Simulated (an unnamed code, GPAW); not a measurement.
# How Sn2SO (model structure) absorbs and reflects light

Aim: the dielectric function of Sn2SO (model structure), and the optical constants that follow from it. The cell was made here by substitution or stacking, whether or not such a phase is known. It was built so: 1 of the 2 S atoms of the cell replaced by O in the Cmcm structure of SnS. The cell is first relaxed with the unnamed code.

Main program and level: GPAW 26.7.0; DFT, PBE, plane-wave PAW (GPAW data sets), scalar-relativistic, RPA, optical limit.

## (1) Starting point

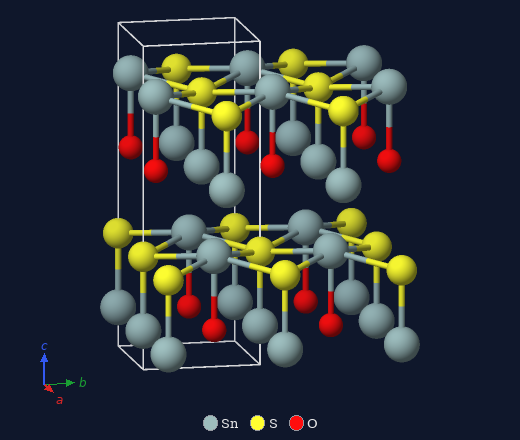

The cell as given, slightly off an axis (tin teal, sulfur yellow, oxygen red). 2×2×1 cells are drawn. This picture shows the conventional cell, with its axes. Some periodic images of atoms are drawn too.

## (2) Relaxation

The structure was built or cut out here, so it is relaxed before any spectrum is computed.

This step: DFT, PBE, plane-wave PAW, default files, scalar-relativistic, relaxation (unnamed code).

Contents of input.yaml:

```yaml
crystal:
  lattice:
    - [1.924825, -5.32714344, 0.0]
    - [1.924825, 5.32714344, 0.0]
    - [0.0, 0.0, 3.87656414]
  atoms:
    - { symbol: Sn, position: [0.12, 0.88, 0.75] }
    - { symbol: Sn, position: [0.88, 0.12, 0.25] }
    - { symbol: S, position: [0.651, 0.349, 0.25] }
    - { symbol: O, position: [0.349, 0.651, 0.75] }
kpoints:
  mp_grid: { grid: [6, 6, 6] }
scf:
  occupations: { method: fermi_dirac, width: 0.05 }
hamiltonian:
  xc: pbe
output:
  forces: true
  stress: true
relax:
  f_tol: 0.02
  max_steps: 50
  cell: {}
```

Run with:

```console
$ dft run input.yaml --threads 1 --pin off --max-ram 4096MiB --backend cpu --events-out ev --progress --plain --runs-dir out
```

Numbers of over 12 decimals in the logs are rounded to 6 here.

What it wrote:

```text
Engine: dft, aarch64-unknown-linux-gnu
Pseudopotentials: kind: paw
Pseudopotential: Sn, paw, valence charge 14, recommended cutoff 420 eV (normal), Sn.paw
Pseudopotential: S, paw, valence charge 6, recommended cutoff 420 eV (normal), S.paw
Pseudopotential: O, paw, valence charge 6, recommended cutoff 420 eV (normal), O.paw
Functional definition: PBE
  parameter kappa = 0.804
  parameter beta = 0.066725
  exchange = pbe_x(kappa = kappa, mu = beta*pi^2/3)
  correlation = pbe_c(beta = beta)
Crystal: 4 atoms, lattice volume = 79.499 Å³
Basis set: ecut = 420 eV, 1567 PW (Γ), exchange–correlation on 80×80×54 points (8 copies of the dense FFT grid, shifted against one another)
Bands: 24, of which v1, the nominal top of the filled ones, is band 20 counted from 1 (19 counted from 0)
Symmetry: 4 space group operations
Space group: Amm2 (ITA 38), of the structure as read, at distance tolerance 4.3e-5 Å
k-points: 52 of 216 (time reversal used)
Non-local potential: Sn, projectors of the file, l = 0: 2, l = 1: 2, l = 2: 2, l = 3: 2
Non-local potential: S, projectors of the file, l = 0: 2, l = 1: 2, l = 2: 2
Non-local potential: O, projectors of the file, l = 0: 2, l = 1: 2, l = 2: 1
PAW form: soft (Blöchl's): semilocal exchange-correlation on the pseudo side does not see the compensation charge
PAW one-centre angular grid: Sn, 590 points (default); XC on 64 Gauss nodes
PAW one-centre angular grid: S, 110 points (default); XC on 64 Gauss nodes
PAW one-centre angular grid: O, 110 points (default); XC on 64 Gauss nodes
Initial density: superposition of atomic densities (neutral atoms: chi_scale 0, normalization atom), corrected by the library's trained network
Initial wavefunctions: pseudopotential atomic-orbital guess
Functional: x = pbe(κ = 0.804, μ = 0.219515), c = pbe(β = 0.066725)
SCF iter   1: F=—  HF=-13517.391358 eV  |F-HF|=—  |Δ(HF+E_count)|=         —  Δρ=2.91e-3  dr2=6.08e-3  ethr=1.77e-3  ⟨swp⟩=6.5  Hψ=6139  notcnv=0
preconditioner: auto → Resta (q_TF=auto, 2.433 Å⁻¹)  ε∞=3.5  [insulator: Δε(μ)=0.280 eV  Ē_g=16.651 eV  σ=0.050 eV  W_gap=0.60  n_scr=26 (ndim 8)  ℏωp=26.3 eV  f_vac=0.000  D(μ)=0.28/eV (n_scr^D=0)  ε∞_Penn≈3.5]
SCF iter   2: F=—  HF=-13517.389659 eV  |F-HF|=—  |Δ(HF+E_count)|=   1.70e-3  Δρ=1.32e-3  dr2=1.40e-3  ethr=1.52e-5  ⟨swp⟩=2.5  Hψ=2540  notcnv=0
SCF iter   3: F=—  HF=-13517.389874 eV  |F-HF|=—  |Δ(HF+E_count)|=   2.16e-4  Δρ=3.49e-4  dr2=7.05e-5  ethr=3.51e-6  ⟨swp⟩=2.9  Hψ=2230  notcnv=0
SCF iter   4: F=—  HF=-13517.389880 eV  |F-HF|=—  |Δ(HF+E_count)|=   5.52e-6  Δρ=1.12e-4  dr2=8.38e-6  ethr=1.76e-7  ⟨swp⟩=2.0  Hψ=2261  notcnv=0
SCF iter   5: F=—  HF=-13517.389883 eV  |F-HF|=—  |Δ(HF+E_count)|=   3.38e-6  Δρ=2.12e-5  dr2=3.04e-7  ethr=2.09e-8  ⟨swp⟩=2.0  Hψ=2288  notcnv=0
SCF iter   6: F=-13517.389883 eV  HF=-13517.389883 eV  |F-HF|=5.01e-9  |Δ(HF+E_count)|=   1.37e-7  Δρ=4.42e-6  dr2=1.69e-8  ethr=2.50e-10  ⟨swp⟩=5.0  Hψ=4250  notcnv=0
SCF 1 converged in 6 iterations: F = -13517.389883 eV  dr2 = 1.69e-8
  greatest PAW one-centre occupation: 0.993 electrons in one spin orbital (limit 2), on the Sn atom at site 1 (counted from 0), in its partial waves of l = 2
relax step   1: F+E_penalty+E_count = -13517.38988324 eV  Δ(F+E_penalty+E_count) = +0.000e0 eV  max|allowed force component| = 1.300e0 eV/Å  Δτ_max = 0.0000 Å  P = +1.495 GPa  Ω = 79.499 Å³  (6 SCF iters, dr2 threshold 1.00e-7 eV, accepted)
Crystal: 4 atoms, lattice volume = 83.183 Å³
Basis set: ecut = 420 eV, 1645 PW (Γ), exchange–correlation on 80×80×54 points (8 copies of the dense FFT grid, shifted against one another)
Initial density: handed on by an earlier stage of this run
Initial wavefunctions: those handed on with the density
iter 1 solved again at ethr=2.44e-4 eV; its pass at ethr=3.10e-3 eV (dr2=9.76e-2 eV) is discarded
SCF iter   1: F=—  HF=-13517.787038 eV  |F-HF|=—  |Δ(HF+E_count)|=         —  Δρ=1.38e-2  dr2=1.00e-1  ethr=2.44e-4  ⟨swp⟩=1.2  Hψ=7706  notcnv=0
preconditioner: auto → Resta (q_TF=auto, 2.415 Å⁻¹)  ε∞=3.4  [insulator: Δε(μ)=0.215 eV  Ē_g=16.730 eV  σ=0.050 eV  W_gap=0.76  n_scr=26 (ndim 8)  ℏωp=25.7 eV  f_vac=0.004  D(μ)=0.12/eV (n_scr^D=0)  ε∞_Penn≈3.4]
SCF iter   2: F=—  HF=-13517.765597 eV  |F-HF|=—  |Δ(HF+E_count)|=   2.14e-2  Δρ=5.99e-3  dr2=2.04e-2  ethr=2.44e-4  ⟨swp⟩=2.5  Hψ=1765  notcnv=0
SCF iter   3: F=—  HF=-13517.762422 eV  |F-HF|=—  |Δ(HF+E_count)|=   3.18e-3  Δρ=8.54e-4  dr2=5.36e-4  ethr=5.11e-5  ⟨swp⟩=2.0  Hψ=1967  notcnv=0
SCF iter   4: F=—  HF=-13517.762589 eV  |F-HF|=—  |Δ(HF+E_count)|=   1.67e-4  Δρ=1.74e-4  dr2=2.63e-5  ethr=1.34e-6  ⟨swp⟩=2.0  Hψ=1657  notcnv=0
SCF iter   5: F=—  HF=-13517.762640 eV  |F-HF|=—  |Δ(HF+E_count)|=   5.04e-5  Δρ=5.21e-5  dr2=2.55e-6  ethr=6.58e-8  ⟨swp⟩=2.0  Hψ=2277  notcnv=0
SCF iter   6: F=-13517.762641 eV  HF=-13517.762641 eV  |F-HF|=6.27e-8  |Δ(HF+E_count)|=   1.37e-6  Δρ=1.40e-5  dr2=1.81e-7  ethr=1.00e-9  ⟨swp⟩=5.2  Hψ=4964  notcnv=0
SCF 2 converged in 6 iterations: F = -13517.762641 eV  dr2 = 1.81e-7
relax step   2: F+E_penalty+E_count = -13517.76264102 eV  Δ(F+E_penalty+E_count) = -3.728e-1 eV  max|allowed force component| = 5.572e-1 eV/Å  Δτ_max = 0.1946 Å  P = +1.077 GPa  Ω = 83.183 Å³  energy of the carried Pulay correction = -4.479e-3 eV  (6 SCF iters, dr2 threshold 4.00e-7 eV, accepted)
Crystal: 4 atoms, lattice volume = 86.347 Å³
Basis set: ecut = 420 eV, 1689 PW (Γ), exchange–correlation on 80×80×54 points (8 copies of the dense FFT grid, shifted against one another)
iter 1 solved again at ethr=5.62e-4 eV; its pass at ethr=3.10e-3 eV (dr2=2.25e-1 eV) is discarded
SCF iter   1: F=—  HF=-13517.529521 eV  |F-HF|=—  |Δ(HF+E_count)|=         —  Δρ=1.86e-2  dr2=2.23e-1  ethr=5.62e-4  ⟨swp⟩=1.0  Hψ=7650  notcnv=0
preconditioner: auto → Resta (q_TF=auto, 2.400 Å⁻¹)  ε∞=3.3  [insulator: Δε(μ)=0.237 eV  Ē_g=16.589 eV  σ=0.050 eV  W_gap=0.58  n_scr=26 (ndim 8)  ℏωp=25.3 eV  f_vac=0.015  D(μ)=0.29/eV (n_scr^D=0)  ε∞_Penn≈3.3]
SCF iter   2: F=—  HF=-13517.498761 eV  |F-HF|=—  |Δ(HF+E_count)|=   3.08e-2  Δρ=1.06e-2  dr2=8.59e-2  ethr=5.58e-4  ⟨swp⟩=2.0  Hψ=1977  notcnv=0
SCF iter   3: F=—  HF=-13517.486160 eV  |F-HF|=—  |Δ(HF+E_count)|=   1.26e-2  Δρ=4.39e-3  dr2=9.74e-3  ethr=2.15e-4  ⟨swp⟩=2.0  Hψ=2102  notcnv=0
SCF iter   4: F=—  HF=-13517.485966 eV  |F-HF|=—  |Δ(HF+E_count)|=   1.94e-4  Δρ=1.01e-3  dr2=6.55e-4  ethr=2.44e-5  ⟨swp⟩=2.0  Hψ=1788  notcnv=0
SCF iter   5: F=—  HF=-13517.486195 eV  |F-HF|=—  |Δ(HF+E_count)|=   2.29e-4  Δρ=2.17e-4  dr2=4.60e-5  ethr=1.64e-6  ⟨swp⟩=2.0  Hψ=1650  notcnv=0
SCF iter   6: F=—  HF=-13517.486495 eV  |F-HF|=—  |Δ(HF+E_count)|=   3.00e-4  Δρ=5.41e-5  dr2=2.65e-6  ethr=1.15e-7  ⟨swp⟩=2.0  Hψ=2029  notcnv=0
SCF iter   7: F=-13517.486498 eV  HF=-13517.486498 eV  |F-HF|=1.07e-7  |Δ(HF+E_count)|=   3.27e-6  Δρ=1.15e-5  dr2=1.95e-7  ethr=1.00e-9  ⟨swp⟩=5.4  Hψ=4936  notcnv=0
SCF 3 converged in 7 iterations: F = -13517.486498 eV  dr2 = 1.95e-7
  greatest PAW one-centre occupation: 0.993 electrons in one spin orbital (limit 2), on the Sn atom at site 0 (counted from 0), in its partial waves of l = 2
relax step   3: F+E_penalty+E_count = -13517.48649820 eV  Δ(F+E_penalty+E_count) = +2.761e-1 eV  max|allowed force component| = 3.588e0 eV/Å  Δτ_max = 0.1949 Å  P = +3.342 GPa  Ω = 86.347 Å³  energy of the carried Pulay correction = -8.167e-3 eV  (7 SCF iters, dr2 threshold 4.00e-7 eV, rejected (line search))
[... from here on, the SCF cycles and remarks between the steps are left out ...]
relax step   4: F+E_penalty+E_count = -13517.79806050 eV  Δ(F+E_penalty+E_count) = -3.542e-2 eV  max|allowed force component| = 2.047e-1 eV/Å  Δτ_max = 0.0536 Å  P = -1.137 GPa  Ω = 86.693 Å³  energy of the carried Pulay correction = -8.562e-3 eV  (13 SCF iters, accepted)
relax step   5: F+E_penalty+E_count = -13517.80512363 eV  Δ(F+E_penalty+E_count) = -7.063e-3 eV  max|allowed force component| = 5.285e-2 eV/Å  Δτ_max = 0.0200 Å  P = +0.058 GPa  Ω = 85.598 Å³  energy of the carried Pulay correction = -7.307e-3 eV  (6 SCF iters, dr2 threshold 4.00e-7 eV, accepted)
relax step   6: F+E_penalty+E_count = -13517.80561901 eV  Δ(F+E_penalty+E_count) = -4.954e-4 eV  max|allowed force component| = 5.753e-3 eV/Å  Δτ_max = 0.0079 Å  P = -0.017 GPa  Ω = 85.542 Å³  energy of the carried Pulay correction = -7.242e-3 eV  (6 SCF iters, dr2 threshold 1.75e-7 eV, accepted)
relax step   7: F+E_penalty+E_count = -13517.80568949 eV  Δ(F+E_penalty+E_count) = -7.048e-5 eV  max|allowed force component| = 3.097e-3 eV/Å  Δτ_max = 0.0006 Å  P = -0.005 GPa  Ω = 85.505 Å³  energy of the carried Pulay correction = -7.200e-3 eV  (6 SCF iters, dr2 threshold 1.34e-8 eV, accepted)
relax step   8: F+E_penalty+E_count = -13517.81687001 eV  Δ(F+E_penalty+E_count) = -1.118e-2 eV  max|allowed force component| = 5.787e-3 eV/Å  Δτ_max = 0.0000 Å  P = +0.173 GPa  Ω = 85.505 Å³  stress off target by 2.90e-1 GPa  SCF on the basis re-selected at this cell (its energy is not comparable with the rows above)  (7 SCF iters)
relax step   9: F+E_penalty+E_count = -13517.81661201 eV  Δ(F+E_penalty+E_count) = +2.580e-4 eV  max|allowed force component| = 4.348e-3 eV/Å  Δτ_max = 0.0064 Å  P = -0.011 GPa  Ω = 86.007 Å³  energy of the carried Pulay correction = -6.095e-4 eV  (6 SCF iters, dr2 threshold 2.11e-7 eV, accepted)
relax step  10: F+E_penalty+E_count = -13517.81661072 eV  Δ(F+E_penalty+E_count) = +1.286e-6 eV  max|allowed force component| = 2.872e-3 eV/Å  Δτ_max = 0.0070 Å  P = +0.013 GPa  Ω = 86.126 Å³  energy of the carried Pulay correction = -7.535e-4 eV  (5 SCF iters, dr2 threshold 2.67e-8 eV, accepted)
iter 1 solved again at ethr=2.07e-7 eV; its pass at ethr=3.10e-3 eV (dr2=8.30e-5 eV) is discarded
SCF iter   1: F=—  HF=-13517.817323 eV  |F-HF|=—  |Δ(HF+E_count)|=         —  Δρ=4.86e-5  dr2=2.39e-7  ethr=2.07e-7  ⟨swp⟩=3.1  Hψ=9233  notcnv=0
preconditioner: auto → Resta (q_TF=auto, 2.401 Å⁻¹)  ε∞=3.3  [insulator: Δε(μ)=0.155 eV  Ē_g=16.577 eV  σ=0.050 eV  W_gap=0.60  n_scr=26 (ndim 8)  ℏωp=25.3 eV  f_vac=0.011  D(μ)=0.23/eV (n_scr^D=0)  ε∞_Penn≈3.3]
SCF iter   2: F=—  HF=-13517.817382 eV  |F-HF|=—  |Δ(HF+E_count)|=   5.97e-5  Δρ=2.49e-5  dr2=1.50e-7  ethr=5.99e-10  ⟨swp⟩=2.4  Hψ=2324  notcnv=0
SCF iter   3: F=—  HF=-13517.817385 eV  |F-HF|=—  |Δ(HF+E_count)|=   2.22e-6  Δρ=1.42e-5  dr2=4.26e-8  ethr=3.76e-10  ⟨swp⟩=2.0  Hψ=1762  notcnv=0
SCF iter   4: F=—  HF=-13517.817385 eV  |F-HF|=—  |Δ(HF+E_count)|=   7.97e-7  Δρ=1.48e-6  dr2=7.79e-10  ethr=1.06e-10  ⟨swp⟩=2.0  Hψ=1762  notcnv=0
SCF iter   5: F=—  HF=-13517.817385 eV  |F-HF|=—  |Δ(HF+E_count)|=   3.79e-9  Δρ=4.71e-7  dr2=1.82e-10  ethr=1.95e-12  ⟨swp⟩=2.0  Hψ=1752  notcnv=0
SCF iter   6: F=-13517.817385 eV  HF=-13517.817385 eV  |F-HF|=1.09e-11  |Δ(HF+E_count)|=  3.55e-10  Δρ=9.56e-8  dr2=1.10e-11  ethr=1.00e-12  ⟨swp⟩=3.5  Hψ=4872  notcnv=0
SCF 11 converged in 6 iterations: F = -13517.817385 eV  dr2 = 1.10e-11
relax step  11: F+E_penalty+E_count = -13517.81738534 eV  Δ(F+E_penalty+E_count) = -7.746e-4 eV  max|allowed force component| = 3.177e-3 eV/Å  Δτ_max = 0.0000 Å  P = +0.017 GPa  Ω = 86.126 Å³  stress off target by 2.09e-2 GPa  SCF on the basis re-selected at this cell (its energy is not comparable with the rows above)  (6 SCF iters)
basis re-selected at this cell: Δ(F+E_penalty+E_count) = -7.746e-4 eV, ΔP = +0.004 GPa vs the last step (what re-selecting the basis moved, of the pressure what is left beyond the Pulay correction that the steps carried, after the strain that the cell walked since its last selection, with what the two solves' SCF thresholds leave and, on support functions, any second-order correction that the steps lacked; it is no m [...]
SCF converged after 6 iterations
Free energy (F): -13517.817385 eV
Harris-Foulkes:  -13517.817385 eV  (|F-HF|=1.09e-11)
Internal energy: -13517.815417 eV  (E = F + TS)
E sigma→0 (E₀):  -13517.816401 eV
Entropy (-TS):   -0.001968 eV (-0.492 meV/atom)
Fermi energy:    8.799027 eV
--- Per-component energies (eV) ---
  E_band       = -210.992362
  E_kinetic    = 649.764199
  E_local      = -2387.359152  (includes V_loc(G=0)·N_el)
  E_nonlocal   = 11.332948
  E_hartree    = 1315.555659
  E_xc         = -936.616487
  E_vxc        = -373.710894  (∫ρ·V_xc dr)
  E_paw        = -9025.322307  (= ΣΔE_a)
  E_vpaw       = -742.133066  (= ΣTr[D̂ρ^β])
  E_aug_tail   = 0.002336  (compensation charges beyond the density's cutoff)
  E_ewald      = -3145.172614
  E_smearing   = -0.001968  (= −TS)
  E_closure    = 0.000000  (closes the sum)
  Σ components = -13517.817385   (vs F -13517.817385, Δ=0.00e0)
--- Forces (eV/Å), atoms counted from 1 ---
  atom   1  Sn     0.00000000     0.00192866    -0.00000000
  atom   2  Sn     0.00000000     0.00278329    -0.00000000
  atom   3  S      0.00000000    -0.00153493    -0.00000000
  atom   4  O     -0.00000000    -0.00317701     0.00000000
  max |Σ_I F_I| component: 1.91e-9 eV/Å
--- Stress (GPa, compression-positive) ---
        0.020943      -0.000000       0.000000
       -0.000000       0.014533       0.000000
        0.000000       0.000000       0.015417
  P = ⅓ Tr σ = 0.0170 GPa (0.170 kbar)
--- Relaxed structure (9 steps of the walk, 8 accepted, 2 SCFs on fresh bases) ---
  F+E_penalty+E_count = -13517.81738534 eV   max|allowed force component| = 3.177e-3 eV/Å   (the final SCF, on the basis selected at the relaxed cell)
  cell:  # Å, volume = 86.1262 Å³
    - [1.949419, -5.646324, -2.044575310644568e-17]
    - [1.949419, 5.646324, 2.044575310644568e-17]
    - [0, 1.487838166935879e-17, 3.912322]
  atoms:
    - { symbol: Sn, position: [0.143908, 0.856092, 0.750000] }
    - { symbol: Sn, position: [0.877547, 0.122453, 0.25] }
    - { symbol: S, position: [0.648450, 0.351550, 0.25] }
    - { symbol: O, position: [0.330094, 0.669906, 0.750000] }
```

Run time: 86 s. Hardware: 1 thread of Arm Neoverse V2, shared host; peak memory 0.38 GiB.

Step by step:

```csv
step,energy less that of the first step (eV),largest force component (eV/Å),pressure (GPa),volume (Å³)
1,0.0000,1.3004,1.49,79.50
2,-0.3728,0.5572,1.08,83.18
3,-0.0966,3.5878,3.34,86.35
4,-0.4082,0.2047,-1.14,86.69
5,-0.4152,0.0528,0.06,85.60
6,-0.4157,0.0058,-0.02,85.54
7,-0.4158,0.0031,0.00,85.51
8*,-0.4270,0.0058,0.17,85.51
9,-0.4267,0.0043,-0.01,86.01
10,-0.4267,0.0029,0.01,86.13
11*,-0.4275,0.0032,0.02,86.13
```

Relaxation steps marked * repeat the geometry before them on a plane-wave basis chosen anew for their cell, so energy and pressure can jump there. Relaxation step 3 was tried and not accepted.

The run keeps the 4 symmetry operations that it works with, so distortions that break them were not tested.

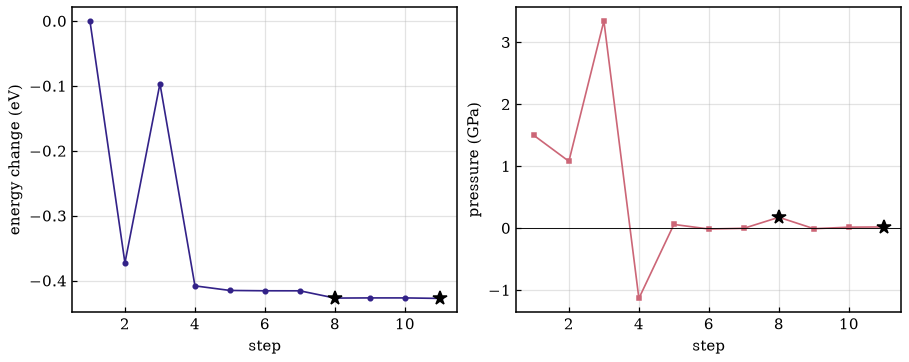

Energy and pressure along the relaxation. Stars mark steps on a basis chosen anew.

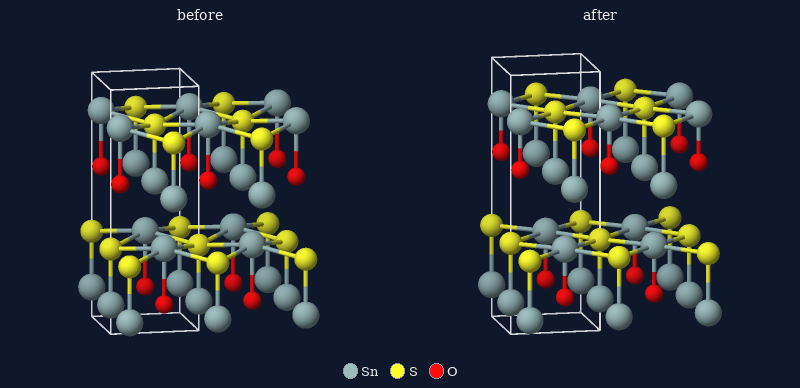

Before and after, at one scale.

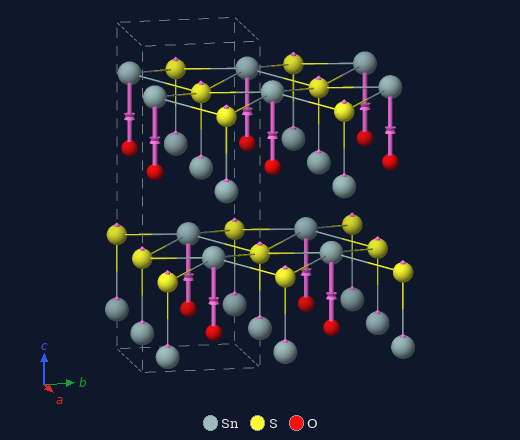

Displacements in the relaxation, exaggerated, measured against the changing cell; the longest in the cell stands for 0.27 Å. 2×2×1 conventional cells are drawn. Some periodic images of atoms are drawn too.

```csv
"conventional cell, symmetrised",before,after,change
a (Å),3.877,3.912,+0.9 %
b (Å),3.850,3.899,+1.3 %
c (Å),10.654,11.293,+6.0 %
volume (Å³/atom),19.87,21.53,+8.3 %
```

The atoms that moved most (Å, as changes of fractional coordinates times the final cell):

```csv
atom,dx,dy,dz,length
Sn1,0.000,-0.270,0.000,0.270
O4,0.000,0.213,0.000,0.213
S3,0.000,0.029,0.000,0.029
Sn2,0.000,0.028,0.000,0.028
```

Final coordinates:

```cif
data_structure
_symmetry_space_group_name_H-M 'P 1'
_symmetry_Int_Tables_number 1
_cell_length_a 5.9734
_cell_length_b 5.9734
_cell_length_c 3.9123
_cell_angle_alpha 90.000
_cell_angle_beta 90.000
_cell_angle_gamma 141.905
_cell_volume 86.13
loop_
_atom_site_label
_atom_site_type_symbol
_atom_site_fract_x
_atom_site_fract_y
_atom_site_fract_z
_atom_site_occupancy
Sn1 Sn 0.14391 0.85609 0.75000 1
Sn2 Sn 0.87755 0.12245 0.25000 1
S3 S 0.64845 0.35155 0.25000 1
O4 O 0.33009 0.66991 0.75000 1
```

The relaxation ends with a largest force component of 0.0032 eV/Å and a pressure of 0.02 GPa.

(Part 1 of 3 ends here.)

[Machine, clock and banner lines and Python warnings are left out of the logs.]

[Logs are printed without paths, hosts, clocks, repeated set-up lines and the standing remarks that a program may print on its own settings, such as how far it seeks lower states.]

[Hosts, paths, dates, database ids (printed as entryN), source tags and the programs' standing remarks are cut or masked in the printed files.]
